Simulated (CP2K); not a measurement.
# Si2NH6 (SMILES [SiH2]N[SiH3]) at PM3

What is the vertical electron affinity of Si2NH6 at PM3? 

Program for the calculation: CP2K 2026.2.

1 further run of the same task is left out (set aside as unsound or not needed).

### Step 1. The structure to begin with

Si2NH6 has 9 atoms, charge 0, and is taken as a doublet. SMILES: `[SiH2]N[SiH3]`. The shape is that of a PBE0-D4/def2-TZVP optimisation. This is one conformer, not always the lowest.

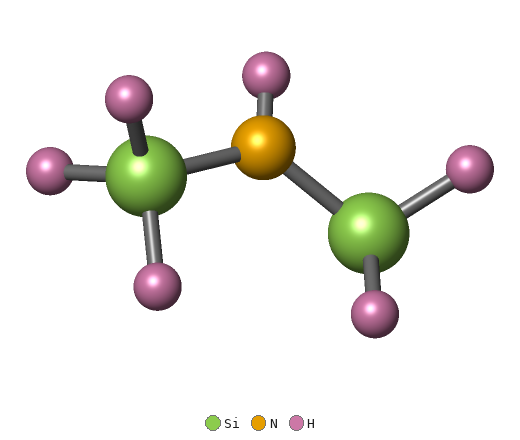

Viewed from a chosen angle; silicon green, nitrogen amber, hydrogen pink.

### Step 2. Energy and gradient at PM3

File molecule.pdb:

```
HETATM    1 Si   MOL A   1      -1.201   0.925  -0.948  1.00  0.00          SI
HETATM    2 N    MOL A   1       0.197   0.626   0.025  1.00  0.00           N
HETATM    3 Si   MOL A   1       0.612  -0.820   0.880  1.00  0.00          SI
HETATM    4 H    MOL A   1      -1.616  -0.372  -1.554  1.00  0.00           H
HETATM    5 H    MOL A   1      -0.843   1.913  -2.011  1.00  0.00           H
HETATM    6 H    MOL A   1       0.764   1.439   0.222  1.00  0.00           H
HETATM    7 H    MOL A   1       1.983  -1.276   0.525  1.00  0.00           H
HETATM    8 H    MOL A   1      -0.378  -1.853   0.488  1.00  0.00           H
HETATM    9 H    MOL A   1       0.572  -0.628   2.355  1.00  0.00           H
END
```

File qs.inp:

```
&GLOBAL
  PROJECT qs
  RUN_TYPE ENERGY_FORCE
  PRINT_LEVEL MEDIUM
&END GLOBAL

&FORCE_EVAL
  METHOD QS
  &DFT
    MULTIPLICITY 2
    UKS T
    &QS
      METHOD PM3
      EPS_DEFAULT 1.0E-10
      &SE
        &COULOMB
          CUTOFF [angstrom] 50
          RC_RANGE [angstrom] 0
        &END COULOMB
        &EXCHANGE
          CUTOFF [angstrom] 50
          RC_RANGE [angstrom] 0
        &END EXCHANGE
      &END SE
    &END QS
    &POISSON
      PERIODIC NONE
      POISSON_SOLVER ANALYTIC
    &END POISSON
    # self-consistent field
    &SCF
      SCF_GUESS ATOMIC
      EPS_SCF 1.0E-07
      MAX_SCF 80
      &DIAGONALIZATION
        ALGORITHM STANDARD
      &END DIAGONALIZATION
      &MIXING
        METHOD DIRECT_P_MIXING
        ALPHA 0.4
      &END MIXING
    &END SCF
    &PRINT
      &MOMENTS
        PERIODIC F
        REFERENCE COM
        MAX_MOMENT 1
      &END MOMENTS
      &MO ON
        ENERGIES T
        OCCUPATION_NUMBERS T
        NDIGITS 6
        &EACH
          QS_SCF 0
        &END EACH
        ADD_LAST NUMERIC
      &END MO
      &HIRSHFELD OFF
      &END HIRSHFELD
    &END PRINT
  &END DFT
  # atoms, cell and kinds
  &SUBSYS
    &CELL
      ABC 15.6 15.8 16.4
      PERIODIC NONE
    &END CELL
    &TOPOLOGY
      COORD_FILE_NAME molecule.pdb
      COORD_FILE_FORMAT PDB
      CONN_FILE_FORMAT OFF
      &CENTER_COORDINATES
      &END CENTER_COORDINATES
    &END TOPOLOGY
  &END SUBSYS
  # extra output
  &PRINT
    &FORCES ON
    &END FORCES
  &END PRINT
&END FORCE_EVAL
```

The run is started by

```bash
$ OMP_NUM_THREADS=1 cp2k.psmp -i qs.inp -o qs.out
```

What it wrote:

```text
CP2K| version string:                                       CP2K version 2026.2
[...]
 GLOBAL| Method name                                                        CP2K
[...]
 GLOBAL| Run type                                                   ENERGY_FORCE
[...]
                             - Atoms:                                          9
[...]
                             - Spherical basis functions:                     18
[...]
 Number of electrons:                                                         10
[...]
     1 P_Mix/Diag. 0.40E+00    0.0     0.40802910       -10.7873835964 -1.08E+01
[...]
    35 DIIS/Diag.  0.82E-07    0.0     0.00000010       -14.6697355799 -1.56E-13
  *** SCF run converged in    35 steps ***
  Core-core repulsion energy [eV]:                            754.93519618010430
  Core Hamiltonian energy [eV]:                              -577.78969164179694
  Two-electron integral energy [eV]:                        -1152.65862095255898
  Electronic energy [eV]:                                   -1154.11900211807665
  Total energy [eV]:                                         -399.18380593797212
  Atomic reference energy [eV]:                               399.48688094346738
  Heat of formation [kcal/mol]:                                 6.98907621462017
[...]
 SE_DIPOLE| Moment [Debye]         -1.27575580       0.12248633      -0.48278497
 SE_DIPOLE| Derivative [a.u.]       0.00000000       0.00000000       0.00000000
 ENERGY| Total FORCE_EVAL ( QS ) energy [hartree]            -14.669735579868192
 FORCES| Atomic forces [hartree/bohr]
 FORCES|   Atom     x               y               z               |f|
 FORCES|      1  3.77304390E-03 -7.58823752E-03 -2.78339464E-03   8.91989320E-03
 FORCES|      2  8.10372573E-03  3.73889485E-02 -6.82387166E-03   3.88608938E-02
 FORCES|      3 -1.40892099E-03 -1.65455153E-02  8.12018176E-03   1.84844931E-02
 FORCES|      4 -4.85076215E-03 -2.37741195E-04 -1.46141847E-03   5.07170171E-03
 FORCES|      5 -3.36598027E-03  1.68822737E-03 -2.62059816E-04   3.77473313E-03
 FORCES|      6 -3.55070331E-03 -6.72089603E-03 -2.37238765E-05   7.60121702E-03
 FORCES|      7  2.76097071E-03 -1.45735990E-03 -6.88519910E-04   3.19701686E-03
 FORCES|      8 -1.54994541E-03 -6.01239674E-03  6.36445447E-04   6.24149887E-03
 FORCES|      9  8.85717762E-05 -5.15029189E-04  3.28636116E-03   3.32765228E-03
 FORCES| Sum    -5.55111512E-17  2.22044605E-16  1.11022302E-16
 FORCES| Total atomic force                                       2.54384052E-16
[...]
```

Wall time 0.35 s (1 thread of Arm Neoverse V1, shared host).

### Step 3. The singlet anion, same level

molecule.pdb is that of step 2.

File calc.inp:

```
&GLOBAL
   PROJECT calc
   RUN_TYPE ENERGY_FORCE
   PRINT_LEVEL MEDIUM
&END GLOBAL

&FORCE_EVAL
   METHOD QS
   &DFT
      CHARGE -1
      &QS
         METHOD PM3
         EPS_DEFAULT 1.0E-10
         &SE
            &COULOMB
               CUTOFF [angstrom] 50
               RC_RANGE [angstrom] 0
            &END COULOMB
            &EXCHANGE
               CUTOFF [angstrom] 50
               RC_RANGE [angstrom] 0
            &END EXCHANGE
         &END SE
      &END QS
      &POISSON
         PERIODIC NONE
         POISSON_SOLVER ANALYTIC
      &END POISSON
      &SCF
         SCF_GUESS ATOMIC
         EPS_SCF 1.0E-07
         MAX_SCF 30
         &OT
            MINIMIZER CG
            PRECONDITIONER FULL_ALL
         &END OT
         &OUTER_SCF
            EPS_SCF 1.0E-07
            MAX_SCF 5
         &END OUTER_SCF
      &END SCF
      &PRINT
         &MOMENTS
            PERIODIC F
            REFERENCE COM
            MAX_MOMENT 1
         &END MOMENTS
         &MO_CUBES
            NLUMO 5
            NHOMO -1
            WRITE_CUBE F
         &END MO_CUBES
         &HIRSHFELD OFF
         &END HIRSHFELD
      &END PRINT
   &END DFT
   &SUBSYS
      &CELL
         ABC 15.6 15.8 16.4
         PERIODIC NONE
      &END CELL
      &TOPOLOGY
         COORD_FILE_NAME molecule.pdb
         COORD_FILE_FORMAT PDB
         CONN_FILE_FORMAT OFF
         &CENTER_COORDINATES
         &END CENTER_COORDINATES
      &END TOPOLOGY
   &END SUBSYS
   &PRINT
      &FORCES ON
      &END FORCES
   &END PRINT
&END FORCE_EVAL
```

The run is started by

```bash
$ OMP_NUM_THREADS=1 cp2k.psmp -i calc.inp -o calc.out
```

What it wrote:

```text
CP2K| version string:                                       CP2K version 2026.2
[...]
 GLOBAL| Method name                                                        CP2K
[...]
 GLOBAL| Run type                                                   ENERGY_FORCE
[...]
                             - Atoms:                                          9
[...]
                             - Spherical basis functions:                     18
[...]
 Number of electrons:                                                         20
[...]
     1 OT CG       0.15E+00    0.0     0.29899291       -12.1514966618 -1.22E+01
[...]
     8 OT CG       0.42E+00    0.0     0.00000005       -14.7144776064 -1.37E-12
  *** SCF run converged in     8 steps ***
  Core-core repulsion energy [eV]:                            754.93519618010430
  Core Hamiltonian energy [eV]:                              -599.53731564625582
  Two-electron integral energy [eV]:                        -1111.59835785810537
  Electronic energy [eV]:                                   -1155.33649457530873
  Total energy [eV]:                                         -400.40129839520421
  Atomic reference energy [eV]:                               399.48688094346738
  Heat of formation [kcal/mol]:                               -21.08696905481604
[...]
 SE_DIPOLE| Moment [Debye]         -5.93314685       3.65894298      -2.42088951
 SE_DIPOLE| Derivative [a.u.]       0.00000000       0.00000000       0.00000000
 *** WARNING in qs_scf_post_se.F:140 :: Printing of MO cube files not ***
 *** implemented for Semi-Empirical method.                           ***
 ENERGY| Total FORCE_EVAL ( QS ) energy [hartree]            -14.714477606354187
 FORCES| Atomic forces [hartree/bohr]
 FORCES|   Atom     x               y               z               |f|
 FORCES|      1 -5.09782271E-02  1.25488925E-02  1.22009843E-02   5.38991499E-02
 FORCES|      2  3.90545812E-02  2.47006472E-02  3.89545089E-03   4.63740964E-02
 FORCES|      3 -5.69174565E-03 -2.78433763E-03 -1.79406940E-03   6.58537695E-03
 FORCES|      4  5.89042825E-03 -6.38051547E-03 -1.17060945E-02   1.45753481E-02
 FORCES|      5  9.99887646E-03 -4.55945166E-03 -1.18551621E-02   1.61651167E-02
 FORCES|      6 -3.58554575E-03 -8.30498762E-03  1.29049603E-03   9.13752361E-03
 FORCES|      7  5.50548760E-03 -4.43922772E-03  1.10247340E-03   7.15769405E-03
 FORCES|      8 -1.78358678E-03 -8.51432632E-03  1.07905902E-03   8.76580303E-03
 FORCES|      9  1.58973182E-03 -2.26669331E-03  5.78686241E-03   6.41505435E-03
 FORCES| Sum     1.17961196E-16 -1.66533454E-16 -1.00613962E-16
 FORCES| Total atomic force                                       2.27533304E-16
[...]
```

Wall time 0.69 s (1 thread of Arm Neoverse V1, shared host).

### Step 4. Results

At PM3:

| quantity | value |
| --- | --- |
| doublet Si2NH6: total energy | -14.66974 Eh |
| doublet Si2NH6: dipole moment | 1.37 D |
| doublet Si2NH6: HOMO energy (highest over α and β) | -7.32 eV |
| doublet Si2NH6: heat of formation at this unrelaxed shape | 7.0 kcal/mol |
| doublet Si2NH6: largest force on an atom | 1.998 eV/Å |
| singlet anion: total energy | -14.71448 Eh |
| singlet anion: heat of formation at this unrelaxed shape | -21.1 kcal/mol |
| singlet anion: largest force on an atom | 2.772 eV/Å |
| vertical electron affinity (to the singlet anion) | 1.217 eV |

What this shows: At fixed nuclei the extra electron is bound by 1.22 eV (117 kJ/mol). The largest force (doublet Si2NH6) is 2.00 eV/Å: the shape isn't a stationary point for this species at this level. A minimal valence basis can't be trusted even for the sign of an electron affinity.
